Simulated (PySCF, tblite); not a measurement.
# C₅H₁₄FGeN: geometry, infrared bands and NMR shifts

What infrared bands and NMR shifts should C₅H₁₄FGeN (`CC[C@@H](F)[GeH2][N](C)C`) show?

Computed with tblite 0.8.0 and PySCF 2.14.0, with density-fitted response routines of our own, on a single molecule in the gas phase. Atoms are numbered from 0 throughout.

## (1) The molecule as given

22 atoms, charge 0, multiplicity 1; geometry from: force field or distance geometry start.

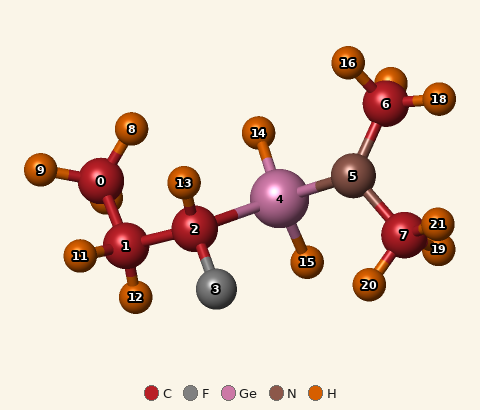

As it starts; carbon red, fluorine grey, germanium pink, nitrogen brown, hydrogen orange, atoms numbered.

## (2) Geometry optimisation with GFN2-xTB

The job: settings as JSON, then the geometry in Å.

```
{"job": {"kind": "relax", "xc": "GFN2-xTB", "basis": "xTB"}, "charge": 0, "multiplicity": 1}
C     -3.047100     0.531500    -0.210700
C     -2.465800    -0.833000    -0.043500
C     -1.040700    -0.809100     0.495400
F     -0.536000    -2.069300     0.633100
Ge     0.180900     0.169400    -0.648000
N      1.792500     0.161100     0.219100
C      2.390000     1.443800     0.420200
C      2.689900    -0.888400    -0.171600
H     -2.404100     1.334800     0.203900
H     -4.022500     0.582900     0.341000
H     -3.248600     0.655900    -1.290700
H     -3.070800    -1.329100     0.780700
H     -2.490300    -1.476000    -0.910200
H     -0.990100    -0.326500     1.498200
H     -0.362800     1.600900    -0.945400
H      0.355800    -0.517800    -2.019700
H      1.917200     1.887700     1.348900
H      2.230800     2.166300    -0.374700
H      3.463100     1.353700     0.695800
H      3.038300    -0.763100    -1.212900
H      2.092200    -1.830400    -0.135400
H      3.517600    -1.025800     0.554900
```

Run with:

```console
$ OMP_NUM_THREADS=1 python probes_run.py task.json out
```

This one command runs all jobs of the session in turn.

Standard output:

```text
step      E/eV     max force
  0    -745.29381    2.981
  1    -745.54193    0.855
  2    -745.59892    0.662
  3    -745.64472    0.504
  4    -745.66879    0.406
  5    -745.68294    0.312
  6    -745.69343    0.226
  7    -745.70291    0.208
  8    -745.71134    0.263
  9    -745.71811    0.233
 10    -745.72443    0.171
 11    -745.73114    0.202
 12    -745.73783    0.243
 13    -745.74351    0.222
 14    -745.74789    0.172
 15    -745.75170    0.165
 16    -745.75579    0.184
 17    -745.75992    0.213
 18    -745.76354    0.143
 19    -745.76671    0.115
 20    -745.76995    0.155
 21    -745.77380    0.224
 22    -745.77830    0.240
 23    -745.78297    0.155
 24    -745.78770    0.148
 25    -745.79303    0.154
 26    -745.79910    0.236
 27    -745.80532    0.224
 28    -745.81184    0.198
 29    -745.81948    0.192
 30    -745.82876    0.287
 31    -745.83899    0.307
 32    -745.84447    0.222
 33    -745.85001    0.457
 34    -745.85903    0.240
 35    -745.86660    0.175
 36    -745.88668    0.161
 37    -745.89474    0.259
 38    -745.90121    0.144
 39    -745.90682    0.154
 40    -745.91635    0.222
 41    -745.92406    0.195
 42    -745.93106    0.176
 43    -745.93515    0.138
 44    -745.93798    0.200
 45    -745.94079    0.165
 46    -745.94432    0.102
 47    -745.94883    0.122
 48    -745.95049    0.110
 49    -745.95392    0.124
 50    -745.95680    0.110
 51    -745.95894    0.097
 52    -745.96041    0.077
 53    -745.96190    0.103
 54    -745.96325    0.089
 55    -745.96441    0.067
 56    -745.96527    0.064
 57    -745.96647    0.081
 58    -745.96794    0.098
 59    -745.96959    0.089
 60    -745.97112    0.073
 61    -745.97250    0.078
 62    -745.97405    0.096
 63    -745.97586    0.120
 64    -745.97766    0.126
 65    -745.97935    0.104
 66    -745.98089    0.085
 67    -745.98222    0.073
 68    -745.98325    0.098
 69    -745.98413    0.061
 70    -745.98482    0.051
 71    -745.98561    0.061
 72    -745.98624    0.075
 73    -745.98698    0.070
 74    -745.98756    0.053
 75    -745.98823    0.057
 76    -745.98904    0.063
 77    -745.98995    0.069
 78    -745.99083    0.077
 79    -745.99174    0.098
 80    -745.99288    0.091
 81    -745.99423    0.123
 82    -745.99609    0.097
 83    -745.99774    0.084
 84    -745.99891    0.067
 85    -745.99967    0.084
 86    -746.00008    0.085
 87    -746.00072    0.058
 88    -746.00125    0.060
 89    -746.00196    0.068
 90    -746.00289    0.079
 91    -746.00419    0.078
 92    -746.00547    0.066
 93    -746.00661    0.068
 94    -746.00755    0.107
 95    -746.00645    0.141
 96    -746.00915    0.085
 97    -746.00997    0.068
 98    -746.01294    0.087
 99    -746.01380    0.097
100    -746.01602    0.104
101    -746.01755    0.091
102    -746.01972    0.104
103    -746.02173    0.110
104    -746.02249    0.166
105    -746.02482    0.092
106    -746.02616    0.113
107    -746.02862    0.071
108    -746.02952    0.067
109    -746.03056    0.064
110    -746.03150    0.060
111    -746.03283    0.073
112    -746.03407    0.072
113    -746.03514    0.057
114    -746.03587    0.057
115    -746.03651    0.053
116    -746.03711    0.045
117    -746.03767    0.041
118    -746.03816    0.038
119    -746.03864    0.042
120    -746.03907    0.047
121    -746.03947    0.046
122    -746.03986    0.048
123    -746.04026    0.047
124    -746.04072    0.049
125    -746.04125    0.053
126    -746.04185    0.053
127    -746.04248    0.061
128    -746.04312    0.075
129    -746.04381    0.071
130    -746.04460    0.070
131    -746.04558    0.075
132    -746.04669    0.081
133    -746.04795    0.074
134    -746.04903    0.073
135    -746.05021    0.068
136    -746.05119    0.077
137    -746.05226    0.073
138    -746.05294    0.054
139    -746.05367    0.061
140    -746.05423    0.056
141    -746.05485    0.060
142    -746.05543    0.049
143    -746.05603    0.051
144    -746.05653    0.054
145    -746.05692    0.039
146    -746.05728    0.037
147    -746.05772    0.037
148    -746.05812    0.036
149    -746.05865    0.050
150    -746.05918    0.055
151    -746.05972    0.055
152    -746.06027    0.051
153    -746.06084    0.048
154    -746.06150    0.059
155    -746.06221    0.061
156    -746.06290    0.055
157    -746.06353    0.047
158    -746.06415    0.052
159    -746.06476    0.052
160    -746.06531    0.045
161    -746.06580    0.042
162    -746.06624    0.054
163    -746.06664    0.046
164    -746.06685    0.029
165    -746.06700    0.017
166    -746.06708    0.019
167    -746.06715    0.020
168    -746.06721    0.019
169    -746.06729    0.017
170    -746.06741    0.020
171    -746.06756    0.025
172    -746.06772    0.027
173    -746.06787    0.027
174    -746.06803    0.027
175    -746.06820    0.028
176    -746.06838    0.029
177    -746.06853    0.022
178    -746.06864    0.020
179    -746.06873    0.020
180    -746.06881    0.026
181    -746.06890    0.023
182    -746.06901    0.020
183    -746.06908    0.023
184    -746.06915    0.016
185    -746.06920    0.014
186    -746.06926    0.015
187    -746.06931    0.016
188    -746.06938    0.017
189    -746.06944    0.016
190    -746.06952    0.018
191    -746.06961    0.021
192    -746.06972    0.021
193    -746.06985    0.022
194    -746.06998    0.027
195    -746.07008    0.026
196    -746.07017    0.021
197    -746.07027    0.019
198    -746.07036    0.017
199    -746.07042    0.017
200    -746.07048    0.014
201    -746.07052    0.014
202    -746.07057    0.012
203    -746.07061    0.012
204    -746.07063    0.010
205    -746.07066    0.013
206    -746.07070    0.016
207    -746.07074    0.016
208    -746.07081    0.017
209    -746.07087    0.018
210    -746.07093    0.019
211    -746.07099    0.022
212    -746.07107    0.023
213    -746.07116    0.020
214    -746.07125    0.019
215    -746.07131    0.018
216    -746.07136    0.017
217    -746.07141    0.016
218    -746.07148    0.017
219    -746.07154    0.019
220    -746.07159    0.019
221    -746.07164    0.016
222    -746.07170    0.014
223    -746.07175    0.014
224    -746.07179    0.017
225    -746.07185    0.017
226    -746.07191    0.020
227    -746.07200    0.023
228    -746.07207    0.020
229    -746.07215    0.018
230    -746.07222    0.017
231    -746.07232    0.021
232    -746.07242    0.022
233    -746.07252    0.016
234    -746.07261    0.021
235    -746.07268    0.022
236    -746.07275    0.020
237    -746.07281    0.015
238    -746.07285    0.013
239    -746.07288    0.011
240    -746.07291    0.008
```

Step by step: (not every step is listed)

```
step  energy from step 0 (eV)  largest force (eV/Å)
   0                   0.0000                2.9808
   1                  -0.2481                0.8555
   2                  -0.3051                0.6625
   3                  -0.3509                0.5042
   4                  -0.3750                0.4065
   5                  -0.3891                0.3117
   6                  -0.3996                0.2264
   7                  -0.4091                0.2079
   8                  -0.4175                0.2630
  30                  -0.5349                0.2870
  52                  -0.6666                0.0772
  74                  -0.6938                0.0531
  96                  -0.7153                0.0845
 118                  -0.7443                0.0378
 140                  -0.7604                0.0561
 162                  -0.7724                0.0537
 184                  -0.7753                0.0162
 206                  -0.7769                0.0156
 228                  -0.7783                0.0197
 235                  -0.7789                0.0222
 236                  -0.7789                0.0198
 237                  -0.7790                0.0149
 238                  -0.7790                0.0131
 239                  -0.7791                0.0110
 240                  -0.7791                0.0081
```

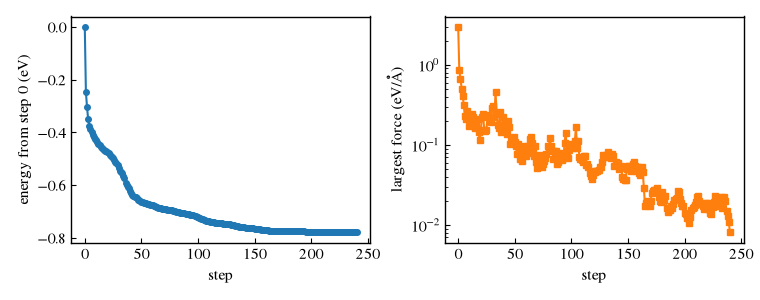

Energy and force, step by step.

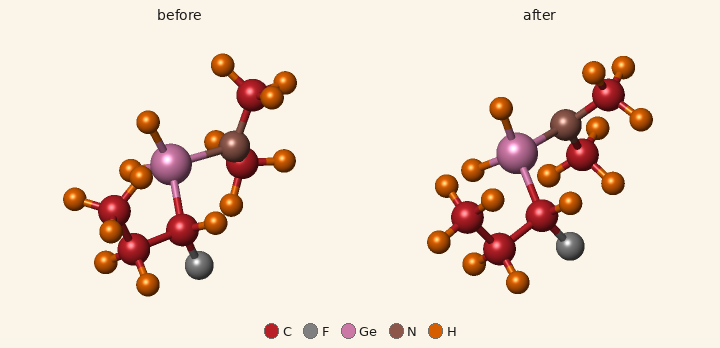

Before and after, at one scale.

Close pairs (by a distance rule), those that changed most:

```
   bond  before (Å)  after (Å)  change (Å)
 C2–Ge4       1.938      2.030      +0.092
Ge4–H14       1.560      1.508      -0.052
 C1–H11       1.136      1.094      -0.043
 C6–H16       1.133      1.090      -0.043
Ge4–H15       1.544      1.506      -0.039
  C0–H9       1.122      1.087      -0.035
  C2–F3       1.364      1.395      +0.030
  C0–C1       1.493      1.520      +0.028
```

The next job starts from the end point, and lists it.

## (3) Vibrational analysis with GFN2-xTB

The job: settings as JSON, then the geometry in Å.

```
{"job": {"kind": "ir", "xc": "GFN2-xTB", "basis": "xTB"}, "charge": 0, "multiplicity": 1}
C     -3.210013     0.341086    -0.110740
C     -2.396745    -0.878001     0.293599
C     -0.976547    -0.488088     0.657983
F     -0.272062    -1.636317     1.019789
Ge     0.129663     0.350647    -0.823403
N      1.930206     0.379900    -0.532275
C      2.463458     1.301255     0.448428
C      2.657362    -0.872803    -0.548133
H     -3.195726     1.089789     0.678651
H     -4.242641     0.062850    -0.304821
H     -2.795878     0.785422    -1.015569
H     -2.859030    -1.374553     1.151430
H     -2.363672    -1.593845    -0.530823
H     -0.971140     0.145776     1.552940
H     -0.237012     1.798913    -1.026840
H     -0.049312    -0.447160    -2.087648
H      1.894606     2.230376     0.412144
H      3.508450     1.521305     0.214122
H      2.422329     0.902107     1.469873
H      3.708062    -0.680436    -0.780823
H      2.238825    -1.517333    -1.320391
H      2.606408    -1.401507     0.410934
```

Standard output:

```text
mode    cm-1     km/mol
  1      21.3      1.15
  2      48.5      0.62
  3      64.7      1.09
  4      84.2      1.38
  5     157.3      1.24
  6     199.7      2.43
  7     215.6      6.88
  8     231.3      0.12
  9     241.0      4.95
 10     258.0      0.95
 11     286.7     12.59
 12     327.9     19.31
 13     338.0     10.45
 14     403.0     25.70
 15     461.4     25.59
 16     532.9     34.35
 17     541.8     61.31
 18     675.7     25.09
 19     700.2    277.43
 20     768.5    166.59
 21     835.8      4.42
 22     930.4     11.41
 23     975.6     38.77
 24     990.6     71.18
 25    1035.4      9.46
 26    1050.9      0.46
 27    1089.0      1.44
 28    1099.2      0.79
 29    1128.1      2.40
 30    1132.9      4.14
 31    1192.9     45.20
 32    1205.4      5.81
 33    1239.2     16.00
 34    1245.8     11.45
 35    1277.6      2.42
 36    1334.3      4.31
 37    1410.5      2.83
 38    1413.7      0.14
 39    1422.0      2.27
 40    1472.5      0.94
 41    1479.9      7.49
 42    1487.5      1.02
 43    1494.2      4.39
 44    1495.2      3.82
 45    1498.9      7.66
 46    1508.3      1.62
 47    1913.0    256.22
 48    1994.5    494.03
 49    2879.1     53.16
 50    2888.2     56.08
 51    2897.3     55.38
 52    2950.7     11.16
 53    2954.0    126.85
 54    2956.3     32.19
 55    2977.2     28.62
 56    2990.6     42.54
 57    2997.7     33.75
 58    3004.9     55.23
 59    3029.2     37.46
 60    3044.3     29.25
```

The strongest bands and the atoms that carry them (share of the mass-weighted mode):

```
cm⁻¹  km/mol               atoms
 542    61.3   C2 34 %, Ge4 13 %
 700   277.4  H14 76 %, H15 17 %
 768   166.6  H14 50 %, H15 47 %
 991    71.2    C2 48 %, F3 24 %
1913   256.2  H14 59 %, H15 40 %
1994   494.0  H15 59 %, H14 40 %
2888    56.1            H13 90 %
2954   126.8  H19 52 %, H17 36 %
```

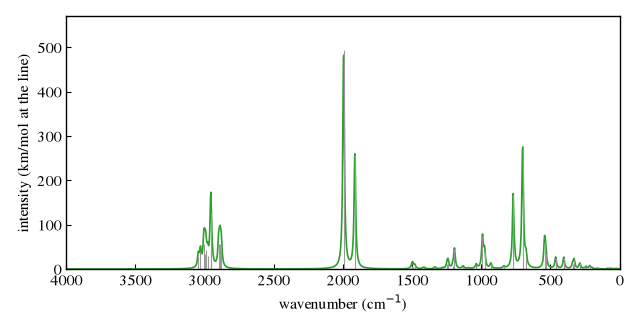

The infrared spectrum from these modes, unscaled. Lines are broadened to a width of 14 cm⁻¹ (Lorentzian).

## (4) Nuclear shieldings: PBE0/pcSseg-1

The job, as its differences from that of step 3:

```diff
@@ -1,2 +1,2 @@
-{"job": {"kind": "ir", "xc": "GFN2-xTB", "basis": "xTB"}, "charge": 0, "multiplicity": 1}
+{"job": {"kind": "nmr", "xc": "PBE0", "basis": "pcSseg-1"}, "charge": 0, "multiplicity": 1}
 C     -3.210013     0.341086    -0.110740
```

Level: GIAO PBE0/pcSseg-1 NMR shielding, non-relativistic, gas phase.

Standard output:

```text
coarse grid: 78344 points
cycle   1  E = -2429.5087518827  dE = -6.950e-02  |g| = 1.005e+00  |ddm| = 4.040e+00
cycle   2  E = -2429.4316967025  dE =  7.706e-02  |g| = 1.175e+00  |ddm| = 1.316e+00
cycle   3  E = -2429.6068880510  dE = -1.752e-01  |g| = 1.865e-01  |ddm| = 8.921e-01
cycle   4  E = -2429.6126482968  dE = -5.760e-03  |g| = 6.972e-02  |ddm| = 1.754e-01
cycle   5  E = -2429.6135207675  dE = -8.725e-04  |g| = 9.845e-03  |ddm| = 6.429e-02
cycle   6  E = -2429.6135398289  dE = -1.906e-05  |g| = 3.883e-03  |ddm| = 1.328e-02
cycle   7  E = -2429.6135423768  dE = -2.548e-06  |g| = 9.414e-04  |ddm| = 3.459e-03
final grid: 166888 points
cycle   8  E = -2429.6135912764  dE =  7.426e-09  |g| = 1.294e-03  |ddm| = 2.924e-03
cycle   9  E = -2429.6135909011  dE =  3.753e-07  |g| = 1.954e-03  |ddm| = 2.349e-03
cycle  10  E = -2429.6135915857  dE = -6.846e-07  |g| = 1.143e-04  |ddm| = 1.437e-03
cycle  11  E = -2429.6135915888  dE = -3.110e-09  |g| = 3.219e-05  |ddm| = 1.477e-04
cycle  12  E = -2429.6135915889  dE = -1.683e-10  |g| = 5.560e-06  |ddm| = 2.404e-05
converged SCF energy = -2429.6135915889

GIAO shielding tensors (ppm)
atom      isotropic    diamagn.    paramagn.     s11        s22        s33       span
  0 C      176.254     249.036     -72.782    170.315    173.605    184.842     14.528
  1 C      155.474     249.643     -94.169    138.845    157.595    169.981     31.135
  2 C       87.722     248.495    -160.773     37.623     71.746    153.798    116.175
  3 F      400.397     478.059     -77.662    353.904    401.137    446.150     92.246
  4 Ge    1385.947    2759.476   -1373.528   1255.418   1336.218   1566.206    310.789
  5 N      240.636     330.783     -90.147    214.952    243.013    263.943     48.991
  6 C      142.186     246.072    -103.886    118.799    122.756    185.002     66.203
  7 C      141.597     245.643    -104.046    118.247    123.424    183.119     64.872
  8 H       31.085      30.078       1.007     26.947     29.180     37.129     10.182
  9 H       30.548      26.709       3.840     25.947     27.340     38.359     12.412
 10 H       31.171      31.070       0.102     25.572     32.192     35.750     10.178
 11 H       29.476      30.005      -0.528     24.926     27.979     35.524     10.598
 12 H       29.756      31.948      -2.193     26.408     29.096     33.763      7.355
 13 H       26.566      33.523      -6.957     25.048     25.978     28.672      3.623
 14 H       27.026      32.093      -5.067     19.580     24.050     37.449     17.869
 15 H       27.249      31.940      -4.691     20.274     23.965     37.508     17.234
 16 H       28.747      30.961      -2.214     23.794     27.195     35.252     11.458
 17 H       29.039      28.903       0.136     24.408     26.137     36.571     12.162
 18 H       28.993      31.177      -2.184     23.889     27.594     35.495     11.606
 19 H       29.166      28.851       0.315     24.497     26.322     36.677     12.180
 20 H       28.736      30.836      -2.100     23.990     27.179     35.040     11.050
 21 H       28.896      31.006      -2.111     23.394     28.214     35.079     11.686
```

It took 74 s on 1 thread of Arm Neoverse V1, shared host; peak memory 1 GiB.

The references, computed at this level on geometries of the same kind, shield at (ppm): 1H TMS 31.72, 13C TMS 186.9, 19F CFCl3 170.9, 15N NH3 267.7, 73Ge GeMe4 1331. Their shielding less the atom's gives the shift. The references are single molecules in the gas phase, so shifts against H2O, NH3, PH3, H3PO4 or CFCl3 are not on the usual liquid scales and can be off by tens of ppm. Atoms listed in one row are averaged.

```
                       atoms                               environment  σ (ppm)  δ (ppm)
                          C2                 sp3 CH bonded to F and Ge     87.7     99.2
                      C6, C7                 methyl carbon bonded to N    141.9     45.0
                          C1                                   sp3 CH2    155.5     31.5
                          C0                             methyl carbon    176.3     10.7
                         H13  hydrogen on an sp3 CH bonded to F and Ge    26.57     5.15
                         H14    hydrogen on a germanium bonded to C, N    27.03     4.69
                         H15    hydrogen on a germanium bonded to C, N    27.25     4.47
H16, H17, H18, H19, H20, H21   hydrogen on a methyl carbon bonded to N    28.93     2.79
                         H11                    hydrogen on an sp3 CH2    29.48     2.24
                         H12                    hydrogen on an sp3 CH2    29.76     1.96
                 H8, H9, H10               hydrogen on a methyl carbon    30.94     0.78
                          F3                 fluorine on an sp3 carbon    400.4   -229.5
                         Ge4             germanium bonded to C, N, 2 H     1386      -55
                          N5                nitrogen bonded to 2 C, Ge    240.6     27.1
```

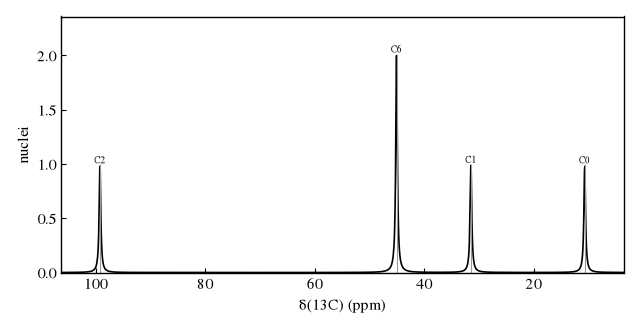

13C lines at the computed shifts, without couplings. Lines are broadened to a width of 0.35 ppm (Lorentzian).

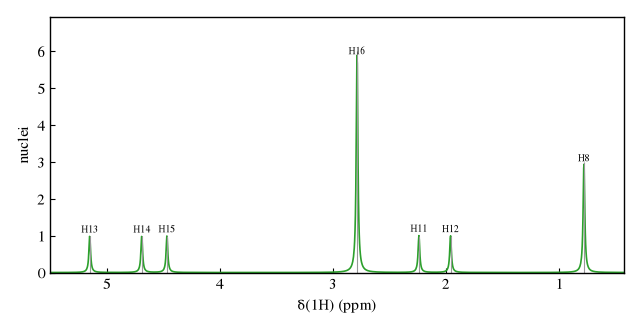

1H lines at the computed shifts, without couplings. Lines are broadened to a width of 0.02 ppm (Lorentzian).

Charges from the same density, by scheme (e):

```
 atoms  Mulliken    IAO  Hirshfeld  ESP fit
    C0     -0.31  -0.42      -0.11    -0.27
    C1     -0.24  -0.26      -0.08    -0.07
    C2     -0.07  -0.06      -0.02     0.32
    F3     -0.34  -0.34      -0.12    -0.32
   Ge4      0.59   0.71       0.36     0.26
    N5     -0.85  -0.45      -0.18    -0.18
C6, C7     -0.07  -0.30      -0.08    -0.46
```

Mulliken charges:

C0 -0.31; C1 -0.24; C2 -0.07; F3 -0.34; Ge4 0.59; N5 -0.85; C6 -0.07; C7 -0.07; H8 0.11; H9 0.13; H10 0.13; H11 0.13; H12 0.13; H13 0.11; H14 -0.01; H15 -0.01; H16 0.11; H17 0.11; H18 0.09; H19 0.11; H20 0.11; H21 0.10

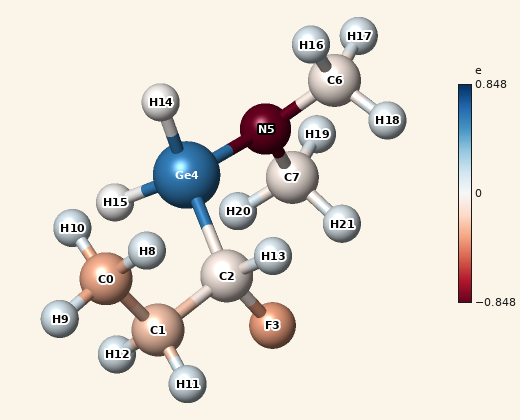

Mulliken charges, as colours on the atoms.

Mayer bond orders: C0–C1 1.04, C1–C2 1.01, C2–F3 0.81, C2–Ge4 0.81, Ge4–N5 0.90, N5–C6 0.96, N5–C7 0.96.

The fields below are evaluated on a grid from the run's orbitals.

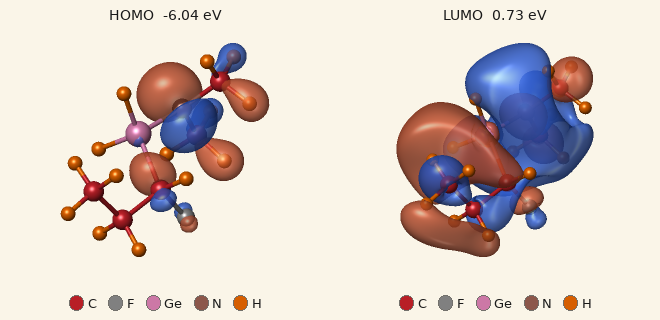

Frontier orbitals at PBE0/pcSseg-1; each surface holds 70 % of the orbital's density, blue and red mark the sign.

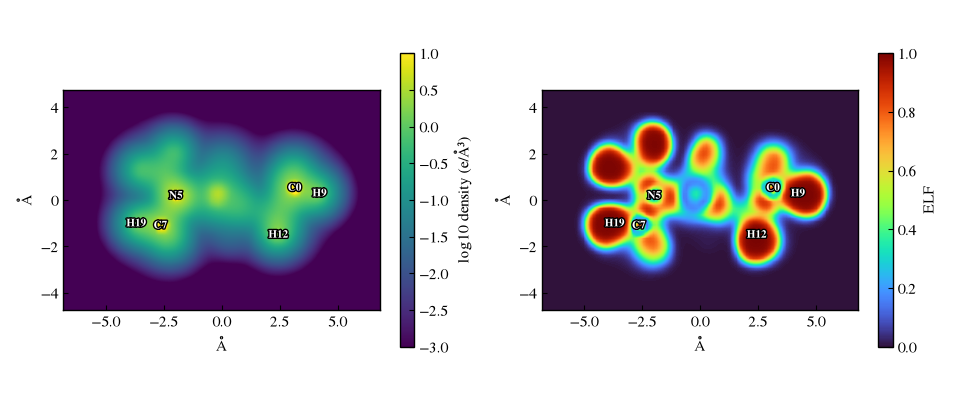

Density (left) and ELF (right) in a plane through or near 6 of the atoms.

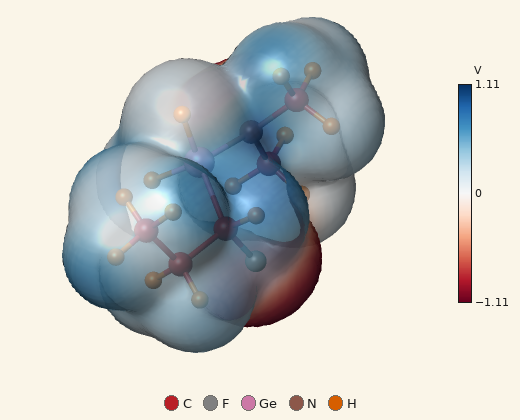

The potential that a unit positive charge feels on the 0.002 e/bohr³ surface, from -1.11 V near N5 to 0.85 V near H10.

## (5) Results

| quantity | value |
| --- | --- |
| strongest single infrared mode (GFN2-xTB) | 1994 cm⁻¹, 494 km/mol |
| zero-point energy (GFN2-xTB) | 112.2 kcal/mol |
| 13C shifts against TMS (PBE0/pcSseg-1, means over atoms taken as alike) | 99.2, 45.0, 31.5, 10.7 ppm |
| 1H shifts against TMS (PBE0/pcSseg-1, means over atoms taken as alike) | 5.15, 4.69, 4.47, 2.79, 2.24, 1.96, 0.78 ppm |
| 19F shifts against CFCl3 (PBE0/pcSseg-1) | -229.5 ppm |
| 73Ge shifts against GeMe4 (PBE0/pcSseg-1) | -55 ppm |
| 15N shifts against NH3 (PBE0/pcSseg-1) | 27.1 ppm |
| surface potential, least and greatest | -1.11 V and 0.85 V |

Relaxing lowered the energy by 0.779 eV in 240 steps; the close pair that moved most is C2–Ge4, from 1.938 to 2.030 Å. No mode is imaginary among the 60: a minimum at this level. The strongest single mode, at 1994 cm⁻¹, moves mainly H15 and H14. Unscaled tight-binding wavenumbers are off by several per cent, some by more. Its intensities can rank the bands wrongly. The most deshielded hydrogen is H13 (hydrogen on an sp3 CH bonded to F and Ge), at 5.15 ppm: its carbon carries F, hence the downfield position. At PBE0/pcSseg-1: Shielding is most anisotropic at Ge4 (span 311 ppm, paramagnetic term -1374 ppm). Spin-orbit coupling is left out, which matters for shieldings and couplings at and beside the heavy atoms.
